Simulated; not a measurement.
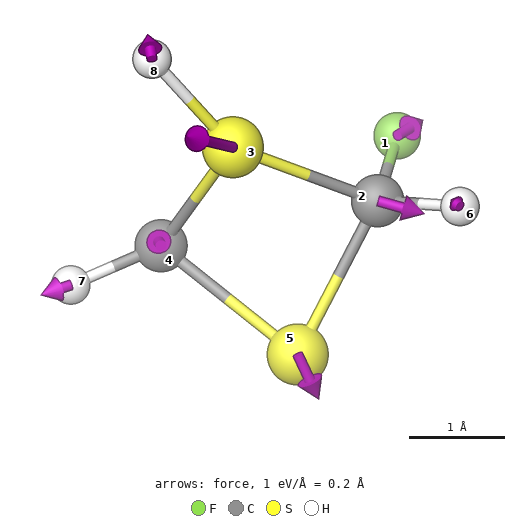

Starting geometry of C$_{2}$H$_{3}$FS$_{2}$ with the computed forces as purple arrows. A ball-and-stick model, seen at a tilt.

The run was meant to prepare an end point of a later path (hydrogen shift) calculation, from a guessed geometry; whether the relaxed structure still is that end point isn't judged here.

Level of theory: RKS PBE0/6-31G. (no spin polarisation; force threshold 0.02 eV/Å; at most 50 steps)

> Is this structure relaxed? If not, where do the atoms go?

It isn't relaxed: the largest force vector, on S3, is 5.88 eV/Å. The final displacements follow the starting forces only in part (cosine between the two patterns 0.30). H8 moves most after the best rigid fit: 0.92 Å. By element the largest moves are H 0.92 Å, F 0.50 Å, S 0.42 Å, C 0.29 Å. Among the contacts that change: S3–C4 1.802 → 2.206 Å, S3–S5 2.521 → 2.878 Å, C4–S5 1.849 → 2.029 Å, C2–S3 1.798 → 1.931 Å. Bond angles that change, for instance: C2–S3–H8 155.3° → 98.0°, S5–C4–H7 116.2° → 100.9°, S3–C2–S5 87.5° → 99.8°. Among other motions, torsion angles change about C2–S3 by about 50°, C4–S5 by about 30°. The energy falls by 242.0 kJ/mol in 13 geometry steps. Largest force component: 5.1 eV/Å at the start, 0.0081 eV/Å at the end.

Time and hardware: the PBE0/6-31G relaxation behind this (8 atoms in its input) took 84 s of wall time on one thread of Arm Neoverse N1, with a peak memory of 0.15 GiB. The command was `dft run input.yaml --threads 1 --pin off --max-ram 2048MiB --backend cpu --events-out ev --progress --plain --runs-dir out`. The host was shared with other jobs. The program was a development build.
